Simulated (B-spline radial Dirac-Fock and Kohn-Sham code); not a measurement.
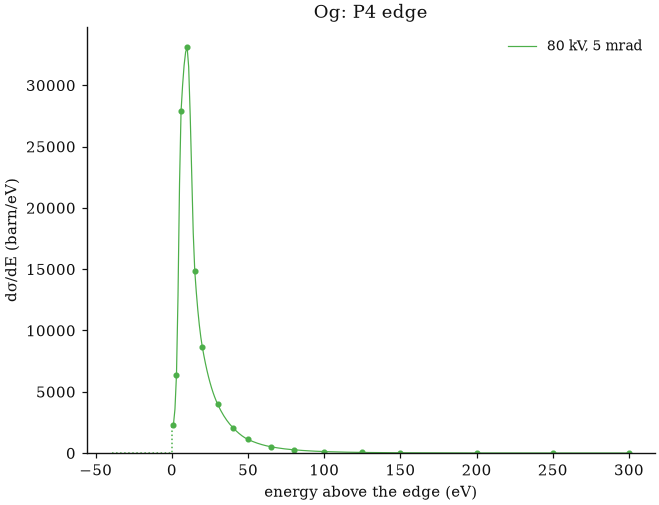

Energy-differential cross section of an inner-shell edge in electron energy loss, for the beam voltage and collection angle in the key. It refers to neutral oganesson, P4 (6d3/2) edge at 45.3 eV (a computed orbital energy). Level of theory: the first Born approximation on oscillator strengths in a Dirac–Hartree–Slater potential with a Latter tail, continuum alone (no white lines or fine structure); calculated with a B-spline radial code.

Q: What shape has the edge at 80 kV, 5 mrad?

A: A delayed maximum about 10 eV above the edge; the outgoing f wave must pass a centrifugal barrier.
